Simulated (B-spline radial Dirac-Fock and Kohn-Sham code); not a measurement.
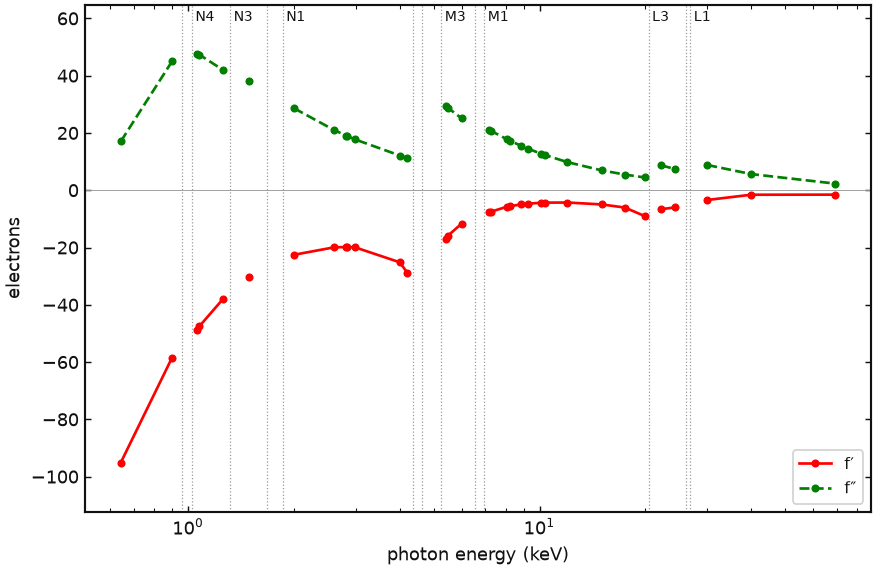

Figure. Anomalous X-ray scattering factors f′ and f″ against photon energy at the marked points (none within 2.5 % of an edge; lines break at edges), with edges marked. It refers to neutral Es. Method: a dispersion relation over the photoeffect in a Dirac–Hartree–Slater potential, tabulated edges, no fine structure (computed with a radial B-spline solver).

What can be read from it?

Edges in the range: L1 26.82 keV, L2 26.01 keV, L3 20.41 keV, M1 6.953 keV, M2 6.566 keV, M3 5.247 keV, M4 4.625 keV, M5 4.369 keV, N1 1.857 keV, N2 1.674 keV, N3 1.316 keV, N4 1.024 keV, N5 959.2 eV. f″ steps up at an edge and f′ dips there, most visibly at the strong ones. At Cu Kα (8.048 keV) f′ = −5.80 and f″ = 17.9. At Mo Kα (17.48 keV) f′ = −6.04 and f″ = 5.48. At Cr Kα (5.415 keV) f′ = −16.9 and f″ = 29.3.
